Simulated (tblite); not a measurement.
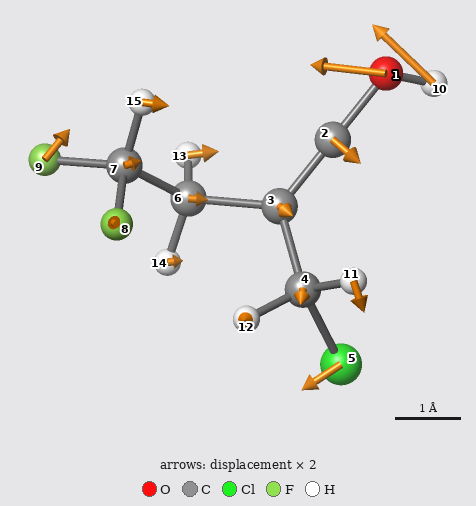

A relaxation of C5H6ClF2O (multiplicity 2). The starting structure is drawn; orange arrows show the displacements, magnified 2 times. The two geometries are superimposed by the best rigid fit.

Style: ball-and-stick. Shown at a tilt.

Theory: GFN2-xTB geometry optimisation, gas phase (tblite). 

What happened in the run?

The largest move after the best rigid fit is that of H10, 0.66 Å. Largest moves by element: H 0.66 Å, O 0.63 Å, Cl 0.37 Å, F 0.32 Å, C 0.31 Å. Among the contacts that change: C4–Cl5 1.769 → 1.803 Å, C4–H12 1.108 → 1.089 Å, O1–C2 1.313 → 1.327 Å, C6–H14 1.102 → 1.091 Å. Bond angles that change, for instance: O1–C2–C3 178.9° → 133.7°, H11–C4–H12 107.1° → 110.8°, H13–C6–H14 106.3° → 109.5°. After 79 geometry steps the energy has fallen by 0.425 eV. Cost: 0.48 s on 1 thread of Arm Neoverse V2, with other jobs on the host.
